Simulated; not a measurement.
# Mo2S4 sheet: levels of theory

Aim: for Mo2S4 sheet, compare levels of theory.

Method: DFT LDA, spin-orbit coupling, plane waves, PAW, and further levels as typed in the inputs.

**1. Starting point**

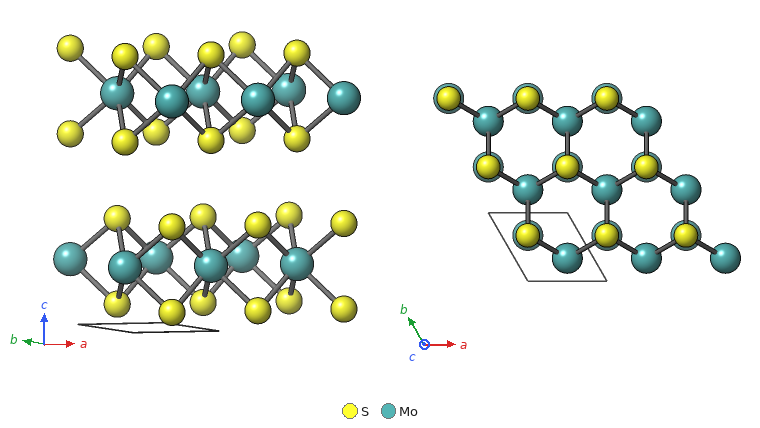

The starting structure, seen from the side (left, normal up) and from above (right) (sulfur yellow, molybdenum teal). 3×3×1 cells are drawn.

Structure file:

```xyz
6
Lattice="3.1600 0.0000 0.0000 -1.5800 2.7366 0.0000 0.0000 0.0000 27.2800" Properties=species:S:1:pos:R:3 pbc="T T T"
S     1.5800    0.9122    9.0000
Mo    0.0000    1.8244   10.5650
S     1.5800    0.9122   12.1300
S     0.0000    1.8244   15.1500
Mo    1.5800    0.9122   16.7150
S     0.0000    1.8244   18.2800
```

**2. Single point: Mo2S4 sheet**

input.yaml reads:

```yaml
crystal:
  lattice:
    - [3.16, 0.0, 0.0]
    - [-1.58, 2.736640276, 0.0]
    - [0.0, 0.0, 27.28]
  atoms:
    - { symbol: S, position: [0.6666666667, 0.3333333333, 0.3299120235] }
    - { symbol: Mo, position: [0.3333333333, 0.6666666667, 0.3872800587] }
    - { symbol: S, position: [0.6666666667, 0.3333333333, 0.4446480938] }
    - { symbol: S, position: [0.3333333333, 0.6666666667, 0.5553519062] }
    - { symbol: Mo, position: [0.6666666667, 0.3333333333, 0.6127199413] }
    - { symbol: S, position: [0.3333333333, 0.6666666667, 0.6700879765] }
  periodic: [true, true, false]
scf:
  occupations: { method: gaussian, width: 0.01 }
  n_extra_bands: 8
output:
  eigenvalues: true
  eigenstates:
    kpoints:
      - [0.0, 0.0, 0.0]
      - [0.016667, 0.016667, 0.0]
      - [0.033333, 0.033333, 0.0]
      - [0.05, 0.05, 0.0]
      - [0.066667, 0.066667, 0.0]
      - [0.1, 0.1, 0.0]
      - [0.133333, 0.133333, 0.0]
      - [0.166667, 0.166667, 0.0]
      - [0.2, 0.2, 0.0]
      - [0.233333, 0.233333, 0.0]
      - [0.25, 0.25, 0.0]
      - [0.266667, 0.266667, 0.0]
      - [0.283333, 0.283333, 0.0]
      - [0.3, 0.3, 0.0]
      - [0.316667, 0.316667, 0.0]
      - [0.333333, 0.333333, 0.0]
      - [0.35, 0.35, 0.0]
      - [0.366667, 0.366667, 0.0]
      - [0.383333, 0.383333, 0.0]
      - [0.4, 0.4, 0.0]
      - [0.025, 0.0, 0.0]
      - [0.05, 0.0, 0.0]
      - [0.075, 0.0, 0.0]
      - [0.1, 0.0, 0.0]
      - [0.5, 0.0, 0.0]
    top_band: c8
    e_range: [-2.5, 3]
  write_density: true
  write_potential: true
  elf: true
  volumetric_format: npy
kpoints:
  mp_grid: { grid: [12, 12, 1] }
hamiltonian:
  xc: lda
  pseudopotentials: { kind: paw_fr }
magnetization:
  noncollinear: true
  spin_orbit: true
```

On the command line:

```sh
$ dft run input.yaml --threads 4 --pin off --max-ram 14336MiB --backend cpu --events-out ev --progress --plain --runs-dir out
```

Log:

```text
Warning: crystal.periodic: the lattice vector that does not repeat stood 0.000° off the slab's normal, 27.280 Å along it as the deck builds it. The run solves the slab on a vector along the normal, 42.360 Å long, with every atom where it was (on the deck's vector they left 18.00 Å outside them, and the widest stretch free of ions among them is 3.02 Å). A fractional position that the run reports is one of the run's cell, which starts as this one, and not of the deck's: it goes into a deck with that cell's vectors. The slab on that cell runs as it stands in a deck that lists each atom with its symbol and moment, types crystal.periodic and leaves out crystal.checkpoint, crystal.saddle_side, crystal.structure_sha256, crystal.space_group, crystal.setting, crystal.reduce_to_primitive, crystal.supercell, crystal.defects and each atom's wyckoff. Where those keys changed the vectors of the plane, lay the indices of each lattice_plane and lattice_line anew on these rows. Along the normal they count this vector already. An outside_sphere can name other atoms there (type this run's as sites). In the order of the run's atom list the slab is: crystal.lattice: [[3.16, 0.0, 0.0], [-1.58, 2.736640276, 0.0], [0.0, -0.0, 42.35999999568]]; position: [0.6666666666999999, 0.33333333330000003, 0.21246458928229103]; position: [0.3333333333, 0.6666666667, 0.24940982064243275]; position: [0.6666666666999999, 0.33333333330000003, 0.2863550519381741]; position: [0.3333333333, 0.6666666667, 0.3576487252757565]; position: [0.6666666666999999, 0.33333333330000003, 0.3945939565714978]; position: [0.3333333333, 0.6666666667, 0.4315391879316396];
Warning: RAYON_NUM_THREADS=4 ignored (pool sized by the plan → 4); use --threads N
crystal.periodic: the lattice vector that does not repeat stood 0.000° off the slab's normal, 27.280 Å along it as the deck builds it. The run solves the slab on a vector along the normal, 42.360 Å long, with every atom where it was (on the deck's vector they left 18.00 Å outside them, and the widest stretch free of ions among them is 3.02 Å). A fractional position that the run reports is one of the run's cell, which starts as this one, and not of the deck's: it goes into a deck with that cell's vectors. The slab on that cell runs as it stands in a deck that lists each atom with its symbol and moment, types crystal.periodic and leaves out crystal.checkpoint, crystal.saddle_side, crystal.structure_sha256, crystal.space_group, crystal.setting, crystal.reduce_to_primitive, crystal.supercell, crystal.defects and each atom's wyckoff. Where those keys changed the vectors of the plane, lay the indices of each lattice_plane and lattice_line anew on these rows. Along the normal they count this vector already. An outside_sphere can name other atoms there (type this run's as sites). In the order of the run's atom list the slab is: crystal.lattice: [[3.16, 0.0, 0.0], [-1.58, 2.736640276, 0.0], [0.0, -0.0, 42.35999999568]]; position: [0.6666666666999999, 0.33333333330000003, 0.21246458928229103]; position: [0.3333333333, 0.6666666667, 0.24940982064243275]; position: [0.6666666666999999, 0.33333333330000003, 0.2863550519381741]; position: [0.3333333333, 0.6666666667, 0.3576487252757565]; position: [0.6666666666999999, 0.33333333330000003, 0.3945939565714978]; position: [0.3333333333, 0.6666666667, 0.4315391879316396];
scf.n_extra_bands = 8 over 52 filled bands (N_el = 52.0): the run solves 60 bands
Engine: dft, x86_64-unknown-linux-gnu
Pseudopotentials: kind: paw_fr
Pseudopotential: S, paw_fr, valence charge 6, recommended cutoff 420 eV (normal), S.paw#standard-fr
Pseudopotential: Mo, paw_fr, valence charge 14, recommended cutoff 420 eV (normal), Mo.paw#standard-fr
Functional definition: SPW92
  exchange = slater_x
  correlation = pw_c
non-collinear run that drives no moment, with spin-orbit: no starting moment large enough to seed its density (crystal.atoms[].spin), no starting occupations that ask for one, no magnetisation constraint and no magnetic field, so the semilocal B_xc is pinned to zero
Crystal: 6 atoms, lattice volume = 366.320 Å³
Basis set: ecut = 420 eV, 7077 PW (Γ)
Bands: 60, of which v1, the nominal top of the filled ones, is band 52 counted from 1 (51 counted from 0)
Symmetry: 12 space group operations + 12 with time reversal
Magnetic group: BNS 164.86 (UNI 1316), of the structure as read, at distance tolerance 7.2e-5 Å
k-points: 19 of 144
Projection manifold: j_resolved (fully-relativistic pseudo-atomic orbitals)
Non-local potential: S, projectors of the file, l = 0: 2, l = 1: 4, l = 2: 4
Non-local potential: Mo, projectors of the file, l = 0: 3, l = 1: 4, l = 2: 4, l = 3: 2
PAW form: soft (Blöchl's): semilocal exchange-correlation on the pseudo side does not see the compensation charge
PAW frozen core: S, regenerated for the run's functional, and the local potential with it (the file was generated under x = pbe(κ = 0.804, μ = 0.2195149727645171), c = pbe(β = 0.06672455060314922))
PAW frozen core: Mo, regenerated for the run's functional, and the local potential with it (the file was generated under x = pbe(κ = 0.804, μ = 0.2195149727645171), c = pbe(β = 0.06672455060314922))
PAW one-centre angular grid: S, 110 points (default); XC on 64 Gauss nodes
PAW one-centre angular grid: Mo, 590 points (default); XC on 64 Gauss nodes
Initial density: superposition of atomic densities (neutral atoms: chi_scale 0, normalization atom)
Initial wavefunctions: pseudopotential atomic-orbital guess
Functional: x = slater, c = lda
SCF iter   1: F=—  HF=-13174.856309 eV  |F-HF|=—  |Δ(HF+E_count)|=         —  Δρ=4.73e-2  dr2=1.22e1  dr2_m=0.00e0 (ungated)  ethr=3.10e-3  |M|=0.00e0 ∫|m|=0.00e0 μB  |m|>n=0.0e0 m-floor=0.0e0 τ_xc=0.0e0  β_m=0.30  ⟨swp⟩=11.2  Hψ=4172  notcnv=0
preconditioner: auto → Resta (q_TF=auto, 1.971 Å⁻¹)  ε∞=2.9  [insulator: Δε(μ)=1.214 eV  Ē_g=8.375 eV  σ=0.010 eV  W_gap=1.00  n_scr=26 (ndim 8)  ℏωp=11.6 eV  f_vac=0.690  D(μ)=0.00/eV (n_scr^D=0)  ε∞_Penn≈2.9  vacuum switching on, ρ_ref=5.1e-3 e/Å³]
spin=Noncollinear: Resta preconditioning applied to the charge; magnetization (m_x, m_y, m_z) channels mix plain (no charge-response kernel on spin).
SCF iter   2: F=—  HF=-13172.365673 eV  |F-HF|=—  |Δ(HF+E_count)|=    2.49e0  Δρ=1.73e-2  dr2=1.52e0  dr2_m=0.00e0 (ungated)  ethr=3.10e-3  |M|=0.00e0 ∫|m|=0.00e0 μB  |m|>n=0.0e0 m-floor=0.0e0 τ_xc=0.0e0  β_m=0.32  ⟨swp⟩=4.2  Hψ=1404  notcnv=0  defer=62
SCF iter   3: F=—  HF=-13172.039749 eV  |F-HF|=—  |Δ(HF+E_count)|=   3.26e-1  Δρ=1.20e-2  dr2=5.44e-1  dr2_m=0.00e0 (ungated)  ethr=2.92e-3  |M|=0.00e0 ∫|m|=0.00e0 μB  |m|>n=0.0e0 m-floor=0.0e0 τ_xc=0.0e0  β_m=0.57  ⟨swp⟩=2.2  Hψ=922  notcnv=0  defer=62
SCF iter   4: F=—  HF=-13171.887274 eV  |F-HF|=—  |Δ(HF+E_count)|=   1.52e-1  Δρ=2.58e-3  dr2=1.62e-2  dr2_m=0.00e0 (ungated)  ethr=1.05e-3  |M|=0.00e0 ∫|m|=0.00e0 μB  |m|>n=0.0e0 m-floor=0.0e0 τ_xc=0.0e0  β_m=0.79  ⟨swp⟩=3.4  Hψ=1210  notcnv=0  defer=62
SCF iter   5: F=—  HF=-13171.896228 eV  |F-HF|=—  |Δ(HF+E_count)|=   8.95e-3  Δρ=1.65e-3  dr2=9.37e-2  dr2_m=0.00e0 (ungated)  ethr=3.11e-5  |M|=0.00e0 ∫|m|=0.00e0 μB  |m|>n=0.0e0 m-floor=0.0e0 τ_xc=0.0e0  β_m=0.79  ⟨swp⟩=4.7  Hψ=1555  notcnv=0  defer=64
SCF iter   6: F=—  HF=-13171.888584 eV  |F-HF|=—  |Δ(HF+E_count)|=   7.64e-3  Δρ=6.75e-4  dr2=7.13e-3  dr2_m=0.00e0 (ungated)  ethr=3.11e-5  |M|=0.00e0 ∫|m|=0.00e0 μB  |m|>n=0.0e0 m-floor=0.0e0 τ_xc=0.0e0  β_m=0.81  ⟨swp⟩=4.6  Hψ=1047  notcnv=0  defer=66
SCF iter   7: F=—  HF=-13171.886993 eV  |F-HF|=—  |Δ(HF+E_count)|=   1.59e-3  Δρ=7.79e-5  dr2=4.09e-5  dr2_m=0.00e0 (ungated)  ethr=1.37e-5  |M|=0.00e0 ∫|m|=0.00e0 μB  |m|>n=0.0e0 m-floor=0.0e0 τ_xc=0.0e0  β_m=0.91  ⟨swp⟩=3.6  Hψ=1138  notcnv=0  defer=64
SCF iter   8: F=—  HF=-13171.886988 eV  |F-HF|=—  |Δ(HF+E_count)|=   4.86e-6  Δρ=2.09e-5  dr2=4.99e-6  dr2_m=0.00e0 (ungated)  ethr=7.87e-8  |M|=0.00e0 ∫|m|=0.00e0 μB  |m|>n=0.0e0 m-floor=0.0e0 τ_xc=0.0e0  β_m=0.87  ⟨swp⟩=3.8  Hψ=1545  notcnv=0  defer=62
SCF iter   9: F=—  HF=-13171.886988 eV  |F-HF|=—  |Δ(HF+E_count)|=   2.84e-7  Δρ=6.15e-6  dr2=3.00e-7  dr2_m=0.00e0 (ungated)  ethr=9.59e-9  |M|=0.00e0 ∫|m|=0.00e0 μB  |m|>n=0.0e0 m-floor=0.0e0 τ_xc=0.0e0  β_m=0.93  ⟨swp⟩=3.4  Hψ=1257  notcnv=0  defer=62
SCF iter  10: F=-13171.886988 eV  HF=-13171.886988 eV  |F-HF|=1.03e-8  |Δ(HF+E_count)|=   3.84e-8  Δρ=2.02e-6  dr2=2.56e-8  dr2_m=0.00e0 (ungated)  ethr=1.92e-10  |M|=0.00e0 ∫|m|=0.00e0 μB  |m|>n=0.0e0 m-floor=0.0e0 τ_xc=0.0e0  ⟨swp⟩=15.8  Hψ=2538  notcnv=0
SCF 1 converged in 10 iterations: F = -13171.886988 eV  dr2 = 2.56e-8
NSCF: frozen V_eff on 25 k-points
WARN: The output density's exchange-correlation potential varies sharply where the density is thin. Do not read a vacuum level from v_tot or v_xc, or from such a field of the output density. On a cell that repeats whose density bears no net charge and no dipole along the vacuum's axis use v_es (v_loc + v_h of the components); under efield.dipole_correction with no amplitude use v_es + v_field, which holds any external_charges[].barrier, or the levels of the report's work_function block, which leave it out; under a non-zero efield.amplitude the vacuum is tilted and has no level; on a cell that repeats and bears such a dipole with no correction it is tilted too, and efield.dipole_correction with no amplitude gives each side of its ramp a level where efield: is served; in a cell that repeats whose density bears a net charge (total_charge, or a fill off its count) it is curved and has none; of a slab under crystal.periodic whose density bears no net charge use v_es, which has a level on each side, short of where the two are joined; of another it falls or rises all the way out and has none; of a slab beside external_charges read slab_vacuum_level instead, which it has where they leave it neutral. The grid or the basis barely resolves most such structure, and the values can differ between equally converged runs; as a rule a tighter scf.convergence.dr2_threshold does not remove it. Where the density itself ripples (under the LDA too) a higher basis.ecutwfc lessens it. The files hold the spikes' plane waves up to the density's cutoff. Files: v_tot_of_output_density and the like, and their columns of v_z.tsv (output.write_potential); v_xc_of_output_density and the like, and their columns of v_comp_z.tsv (output.write_potential_components). Measured: with its Gaussian average of σ = 0.25 Å subtracted twice, the exchange-correlation potential is over 0.1 eV at 37 of the grid points where the equally averaged density (valence and model cores) is under 1e-3 e/Å³, and 0.140 eV at the most among them, at an averaged density of 2.0e-5 e/Å³. The input density's (outcome.potential() and, of a run that writes arrays, v_tot and v_xc) is over 0.1 eV, so measured, at 37 points of its own thin density, 0.140 eV at the most. See output.write_potential in the manual, Limitations
SCF converged after 10 iterations
Magnetization: |M| = 0.0000 μB,  M = (+0.0000, +0.0000, +0.0000) μB
Absolute magnetization: 0.0000 μB (∫|m|)
  site 0: m = (+0.0000, +0.0000, +0.0000) μB, |m| = 0.0000 μB  (R = 0.99 Å)
  site 1: m = (+0.0000, +0.0000, +0.0000) μB, |m| = 0.0000 μB  (R = 0.99 Å)
  site 2: m = (+0.0000, +0.0000, +0.0000) μB, |m| = 0.0000 μB  (R = 0.99 Å)
  site 3: m = (+0.0000, +0.0000, +0.0000) μB, |m| = 0.0000 μB  (R = 0.99 Å)
  site 4: m = (+0.0000, +0.0000, +0.0000) μB, |m| = 0.0000 μB  (R = 0.99 Å)
  site 5: m = (+0.0000, +0.0000, +0.0000) μB, |m| = 0.0000 μB  (R = 0.99 Å)
Free energy (F): -13171.886988 eV
Harris-Foulkes:  -13171.886988 eV  (|F-HF|=1.03e-8)
Internal energy: -13171.886988 eV  (E = F + TS)
E sigma→0 (E₀):  -13171.886988 eV
Fermi energy:    -5.085844 eV
--- Per-component energies (eV) ---
  E_band       = -1162.610303
  E_kinetic    = 1313.380278
  E_local      = -195978.758343  (includes V_loc(G=0)·N_el)
  E_nonlocal   = 411.566807
  E_hartree    = 97108.521899
  E_xc         = -751.283511
  E_vxc        = -810.119567  (∫ρ·V_xc dr)
  E_paw        = -8455.201094  (= ΣΔE_a)
  E_vpaw       = -315.728003  (= ΣTr[D̂ρ^β])
  E_aug_tail   = 0.000051  (compensation charges beyond the density's cutoff)
  E_ewald      = 93178.323908
  E_core_change = 1.563020  (= ΣΔE_core)
  E_smearing   = -0.000000  (= −TS)
  E_closure    = 0.000000  (closes the sum)
  Σ components = -13171.886988   (vs F -13171.886988, Δ=0.00e0)
--- Band table (eV; the first three rows and the last of 19) ---
  k-point 0: bands = ["-66.8321", "-66.8321", "-66.8321", "-66.8321", "-42.6494", "-42.6494", "-42.6494", "-42.6494", "-40.1880", "-40.1880", "-40.1879", "-40.1879", "-40.0132", "-40.0132", "-40.0132", "-40.0132", "-20.3533", "-20.3533", "-20.2070", "-20.2070", "-19.0599", "-19.0599", "-18.8296", "-18.8296", "-12.1521", "-12.1521", "-11.6018", "-11.6018", "-8.7909", "-8.7909", "-8.7847", "-8.7847", "-8.7295", "-8.7295", "-8.7163", "-8.7163", "-8.5473", "-8.5473", "-7.6813", "-7.6813", "-7.6588", "-7.6588", "-7.5941", "-7.5941", "-7.5702", "-7.5702", "-7.4497", "-7.4497", "-6.4097", "-6.4097", "-5.6916", "-5.6916", "-3.4034", "-3.4034", "-3.3858", "-3.3858", "-3.3245", "-3.3245", "-3.3035", "-3.3035"]
  k-point 1: bands = ["-66.8293", "-66.8293", "-66.8293", "-66.8293", "-42.6567", "-42.6567", "-42.6567", "-42.6567", "-40.1913", "-40.1913", "-40.1912", "-40.1912", "-40.0314", "-40.0314", "-40.0314", "-40.0314", "-20.2465", "-20.2465", "-20.1009", "-20.1009", "-19.0119", "-19.0119", "-18.7887", "-18.7887", "-12.0323", "-12.0323", "-11.4830", "-11.4830", "-8.9989", "-8.9989", "-8.9877", "-8.9877", "-8.8334", "-8.8334", "-8.6431", "-8.6431", "-8.6333", "-8.6333", "-8.1989", "-8.1989", "-7.8049", "-7.8049", "-7.7836", "-7.7836", "-7.4696", "-7.4696", "-7.0797", "-7.0797", "-6.4236", "-6.4236", "-5.8305", "-5.8305", "-3.5047", "-3.5047", "-3.4888", "-3.4888", "-3.3830", "-3.3830", "-3.3294", "-3.3294"]
  k-point 2: bands = ["-66.8217", "-66.8217", "-66.8217", "-66.8217", "-42.6772", "-42.6772", "-42.6772", "-42.6772", "-40.2040", "-40.2040", "-40.2040", "-40.2040", "-40.0762", "-40.0762", "-40.0762", "-40.0762", "-19.9421", "-19.9421", "-19.7995", "-19.7995", "-18.8748", "-18.8748", "-18.6727", "-18.6727", "-11.7262", "-11.7262", "-11.1929", "-11.1929", "-9.5536", "-9.5536", "-9.5134", "-9.5134", "-9.3481", "-9.3481", "-8.9006", "-8.9006", "-8.3444", "-8.3444", "-8.3257", "-8.3257", "-8.1988", "-8.1988", "-8.1705", "-8.1705", "-7.4285", "-7.4285", "-7.0103", "-7.0103", "-6.5646", "-6.5646", "-6.2969", "-6.2969", "-3.9510", "-3.9510", "-3.7259", "-3.7259", "-3.5943", "-3.5943", "-3.5543", "-3.5543"]
  k-point 18: bands = ["-66.7851", "-66.7851", "-66.7851", "-66.7851", "-42.7921", "-42.7921", "-42.7673", "-42.7673", "-40.3434", "-40.3434", "-40.2921", "-40.2921", "-40.2329", "-40.2329", "-40.2165", "-40.2165", "-18.0624", "-18.0624", "-18.0031", "-18.0031", "-17.9884", "-17.9884", "-17.9771", "-17.9771", "-11.7004", "-11.7004", "-11.6110", "-11.6110", "-10.8710", "-10.8710", "-10.8349", "-10.8349", "-10.3709", "-10.3709", "-10.2190", "-10.2190", "-9.7500", "-9.7500", "-9.7273", "-9.7273", "-9.1024", "-9.1024", "-9.0573", "-9.0573", "-8.2828", "-8.2828", "-8.2562", "-8.2562", "-6.2723", "-6.2723", "-6.0990", "-6.0990", "-4.4288", "-4.4288", "-4.4264", "-4.4264", "-3.4701", "-3.4701", "-2.9191", "-2.9191"]
```

It took 31 s on 4 threads of AMD EPYC 9R45 (Zen 5), shared host; peak memory 1.9 GiB.

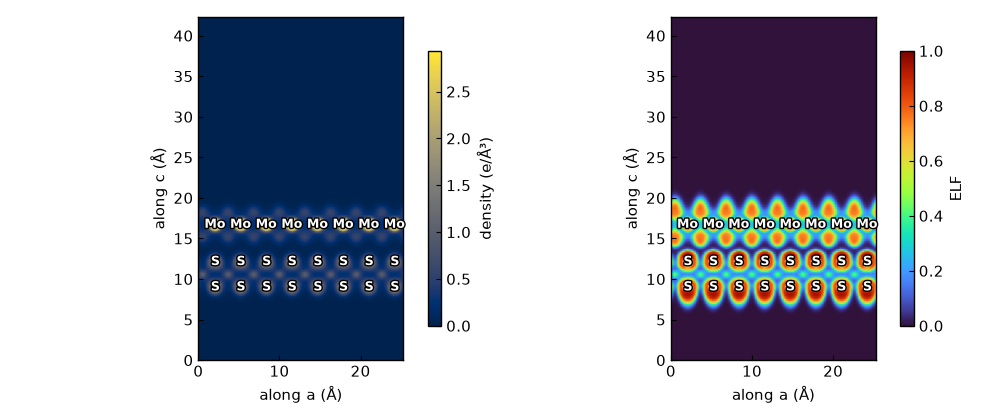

Density (left) and ELF (right) in a lattice plane of the grid's cell (edges 3.16 and 42.36 Å, at 0.333 of the third edge), which holds S and Mo. Only atoms in the plane are labelled; the density scale stops at 2.93 e/Å³. Both are smooth fields of the valence electrons: close to the nuclei they are not physical.

Maxima of ELF outside the ion cores: 0.96 beside S, off the lines to its neighbours, 0.9 Å from S; 0.86 on the S–Mo line, 0.8 Å from S.

**3. Single point: r2SCAN with spin-orbit coupling**

input.yaml: that of step 2 with these lines changed.

```diff
@@ -47,6 +47,2 @@
     e_range: [-2.5, 3]
-  write_density: true
-  write_potential: true
-  elf: true
-  volumetric_format: npy
 kpoints:
@@ -54,3 +50,3 @@
 hamiltonian:
-  xc: lda
+  xc: r2scan
   pseudopotentials: { kind: paw_fr }
```

On the command line:

```sh
$ dft run input.yaml --threads 4 --pin off --max-ram 14336MiB --backend cpu --events-out ev --progress --plain --runs-dir out
```

Log, cut to the lines that bear on the results:

```text
Warning: crystal.periodic: the lattice vector that does not repeat stood 0.000° off the slab's normal, 27.280 Å along it as the deck builds it. The run solves the slab on a vector along the normal, 42.360 Å long, with every atom where it was (on the deck's vector they left 18.00 Å outside [...]
Warning: RAYON_NUM_THREADS=4 ignored (pool sized by the plan → 4); use --threads N
[...]
scf.n_extra_bands = 8 over 52 filled bands (N_el = 52.0): the run solves 60 bands
[...]
Pseudopotentials: kind: paw_fr
Pseudopotential: S, paw_fr, valence charge 6, recommended cutoff 500 eV (meta_gga), S.paw#standard-fr
Pseudopotential: Mo, paw_fr, valence charge 14, recommended cutoff 500 eV (meta_gga), Mo.paw#standard-fr
Functional definition: r2SCAN
[...]
non-collinear run that drives no moment, with spin-orbit: no starting moment large enough to seed its density (crystal.atoms[].spin), no starting occupations that ask for one, no magnetisation constraint and no magnetic field, so the semilocal B_xc is pinned to zero
[...]
SCF iter  12: F=-13551.600375 eV  HF=-13551.600375 eV  |F-HF|=1.28e-8  |Δ(HF+E_count)|=   2.60e-7  Δρ=4.57e-6  dr2=7.15e-8  dr2_τ=5.46e-9  dr2_m=0.00e0 (ungated)  ethr=1.92e-10  |M|=0.00e0 ∫|m|=0.00e0 μB  |m|>n=0.0e0 m-floor=0.0e0 τ_xc=0.0e0  ⟨swp⟩=16.8  Hψ=3157  notcnv=0
[...]
NSCF: frozen V_eff on 25 k-points
SCF converged after 12 iterations
Magnetization: |M| = 0.0000 μB,  M = (+0.0000, +0.0000, +0.0000) μB
Absolute magnetization: 0.0000 μB (∫|m|)
  site 0: m = (+0.0000, +0.0000, +0.0000) μB, |m| = 0.0000 μB  (R = 0.99 Å)
  site 1: m = (+0.0000, +0.0000, +0.0000) μB, |m| = 0.0000 μB  (R = 0.99 Å)
  site 2: m = (+0.0000, +0.0000, +0.0000) μB, |m| = 0.0000 μB  (R = 0.99 Å)
  site 3: m = (+0.0000, +0.0000, +0.0000) μB, |m| = 0.0000 μB  (R = 0.99 Å)
  site 4: m = (+0.0000, +0.0000, +0.0000) μB, |m| = 0.0000 μB  (R = 0.99 Å)
  site 5: m = (+0.0000, +0.0000, +0.0000) μB, |m| = 0.0000 μB  (R = 0.99 Å)
Free energy (F): -13551.600375 eV
[...]
E sigma→0 (E₀):  -13551.600375 eV
Fermi energy:    -4.977513 eV
[...]
--- Band table (eV; the first three rows and the last of 19) ---
[...]
  the weakly bound empty levels are not read free of the cell's end (spinor_tau)
```

Wall time 48 s (4 threads of AMD EPYC 9R45 (Zen 5), shared host); peak memory 3 GiB.

(Part 1 of 2 ends here.)
